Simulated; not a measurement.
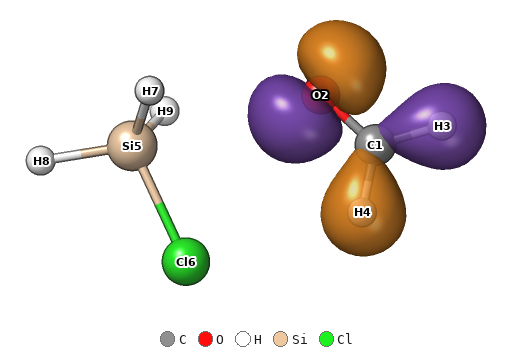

*CH$_{2}$O···ClH$_{3}$Si (SMILES C=O.[SiH3]Cl). The HOMO at ±0.15 Å⁻³ᐟ² (orange and purple are the two phases), seen across its widest extent.*

Geometry: PBE0-D4/def2-TZVP.

Computed with RKS PBE0-D4/def2-TZVPPD.

| atom | x (Å) | y (Å) | z (Å) |
| --- | --- | --- | --- |
| C | -0.1786 | 0.4707 | -2.0892 |
| O | 0.4923 | 0.8596 | -1.1765 |
| H | -0.0721 | 0.8928 | -3.1075 |
| H | -0.9333 | -0.3270 | -1.9577 |
| Si | 0.2365 | -0.2956 | 1.7131 |
| Cl | -1.1928 | -1.4230 | 0.7390 |
| H | 1.5592 | -0.5625 | 1.1120 |
| H | 0.2262 | -0.7468 | 3.1267 |
| H | -0.1376 | 1.1317 | 1.6404 |

Where does this orbital lie, and at what energy?

Answer. It lies mainly on O2 (about 60 %), C1 (about 15 %), H3 (about 10 %) and H4 (about 10 %). Its energy is −7.99 eV.

The PBE0-D4/def2-TZVPPD run behind this (9 atoms in its input) took 1.2 s of wall time on 4 threads of AMD EPYC 9R45. The host was shared with other jobs. The program was a development build.
